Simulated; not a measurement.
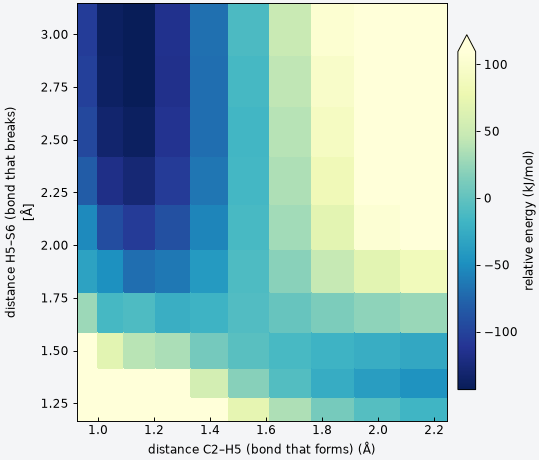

Energy landscape of the reacting system CH₇AlS (fragments CH₇AlS where the first distance is long, AlH₃S + CH₄ where the second is long). The first coordinate is: distance C2–H5 (bond that forms); the second: distance H5–S6 (bond that breaks). Relaxed at each point: all other coordinates. The scan uses a 10 × 10 grid. Points are written as (first, second). Energies: kJ/mol, counted from a guessed transition structure relaxed with its forming and breaking bonds held. Energies and slopes of some neighbouring points disagree (a jump in structure or state, or too coarse a mesh). The reference is spin-restricted, so regions where a bond is pulled apart into radicals lie too high. All numbers below come from RKS PBE0-D4/def2-SVP.

The picture shows one coloured cell a grid point, one colour for all values above the top of the scale. 

Question: What does the map say about the system?

Answer: The lowest grid point is at (1.146 Å, 3.024 Å), −143 kJ/mol from a guessed transition structure relaxed with its forming and breaking bonds held. It lies on the edge of the grid, but the force there points inwards, so the minimum lies inside the range. The highest grid point, (0.963 Å, 1.224 Å), lies 576 kJ/mol above the lowest.

Grid values (kJ/mol):

```csv
"second ↓, first →",0.963,1.040,1.146,1.267,1.398,1.539,1.686,1.839,1.999,2.163
3.024,−105,−139,−143,−116,−68,−12,47,103,155,200
2.778,−103,−137,−143,−116,−70,−15,43,97,146,190
2.539,−96,−132,−139,−114,−69,−16,39,91,139,180
2.308,−81,−118,−128,−106,−65,−16,35,83,127,164
2.087,−53,−93,−106,−90,−56,−13,30,70,105,133
1.877,−34,−48,−70,−64,−41,−11,19,46,68,86
1.680,27,−15,−11,−23,−19,−9,3,13,21,26
1.499,126,68,40,34,10,−4,−13,−19,−24,−29
1.339,273,195,153,109,56,18,−8,−25,−38,−47
1.224,433,312,284,199,125,72,35,10,−7,−18
```

Time for the 100 points that were run: 32 min on 1 thread of Arm Neoverse V1, with other jobs on the host.
